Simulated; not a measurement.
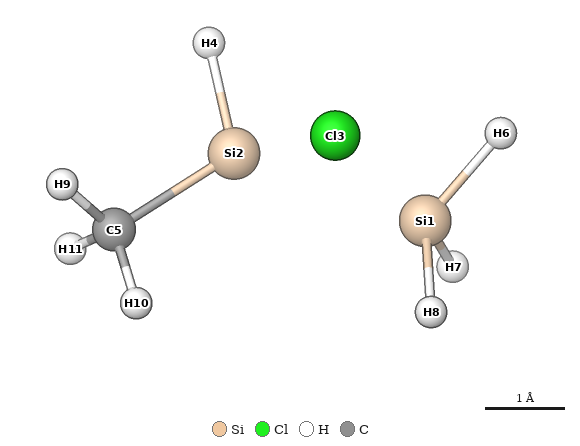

This is the input geometry for a saddle-point search of CH7ClSi2 (coarse preliminary run). Style: ball-and-stick. Shown face on.

The reaction that was planned forms Si1–Cl3 and breaks Si1–Si2, Si2–Cl3 (atoms numbered from 1 in input order).

All numbers below come from RKS PBE0-D4/def2-SVP.

Input file:
```yaml
crystal:
  periodic: [false, false, false]
  atoms:
    - {symbol: Si, position_ang: [1.502914, 1.321451, -0.070114]}
    - {symbol: Si, position_ang: [-0.569777, -0.128792, -0.644309]}
    - {symbol: Cl, position_ang: [-0.686004, 1.677953, 1.065345]}
    - {symbol: H, position_ang: [-1.571762, 0.288039, -1.671115]}
    - {symbol: C, position_ang: [-1.076580, -1.694312, 0.232645]}
    - {symbol: H, position_ang: [1.316178, 2.736852, -0.484718]}
    - {symbol: H, position_ang: [2.626754, 0.821725, -0.951909]}
    - {symbol: H, position_ang: [1.977446, 1.032602, 1.309796]}
    - {symbol: H, position_ang: [-2.136511, -1.660604, 0.526410]}
    - {symbol: H, position_ang: [-0.455115, -1.838450, 1.126170]}
    - {symbol: H, position_ang: [-0.927645, -2.556264, -0.438201]}
basis:
  gaussian: {orbitals: def2-SVP}
hamiltonian: {xc: pbe0, dispersion: d4}
saddle:
  f_tol: 0.04
  max_steps: 70
  order_check: false
  mode_guess:
    - [-0.0795, 0.7022, 0.6771]
    - [-0.7524, -1.2846, -0.9079]
    - [0.8319, 0.5825, 0.2308]
    - [0.0000, 0.0000, 0.0000]
    - [0.0000, 0.0000, 0.0000]
    - [0.0000, 0.0000, 0.0000]
    - [0.0000, 0.0000, 0.0000]
    - [0.0000, 0.0000, 0.0000]
    - [0.0000, 0.0000, 0.0000]
    - [0.0000, 0.0000, 0.0000]
    - [0.0000, 0.0000, 0.0000]
```

**Predict the outcome.**

The largest move after the best rigid fit is that of H6, 1.27 Å. Largest moves by element: H 1.27 Å, Cl 0.72 Å, Si 0.54 Å, C 0.16 Å. Some distances before and after: Si1–Cl3 2.492 → 2.196 Å, Si1–Si2 2.594 → 2.782 Å, Si2–C5 1.865 → 1.899 Å, Si1–H7 1.513 → 1.485 Å. Bond angles that change, for instance: H7–Si1–H8 103.9° → 117.8°, H6–Si1–H8 118.9° → 106.4°, H4–Si2–C5 112.0° → 101.3°. The search converged after 45 steps with a largest force component of 0.0061 eV/Å and a curvature of −1.03 eV/Å² along the mode that it followed. The run took about 11 core-minutes on a shared host.

The structure at the end:

```xyz
11

Si    1.4859    1.5234    0.0292
Si   -0.2245   -0.4974   -0.8241
Cl   -0.6844    1.6228    0.3500
H    -1.2873   -0.2547   -1.8828
C    -1.1455   -1.6496    0.3720
H     1.7635    2.8381    0.7036
H     1.9102    1.6800   -1.3852
H     2.1631    0.4822    0.8448
H    -2.1782   -1.3287    0.5784
H    -0.6050   -1.7723    1.3228
H    -1.1979   -2.6436   -0.1086
```

The end point in the same view:

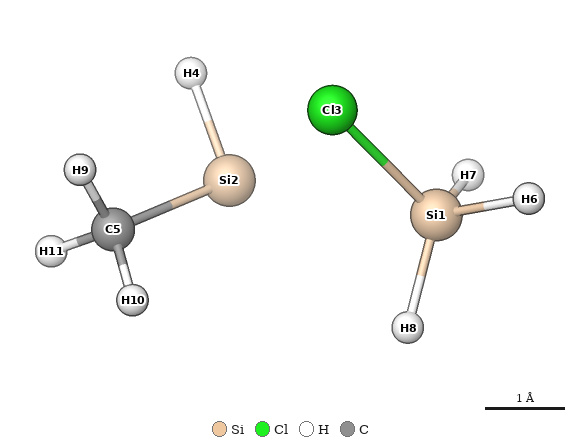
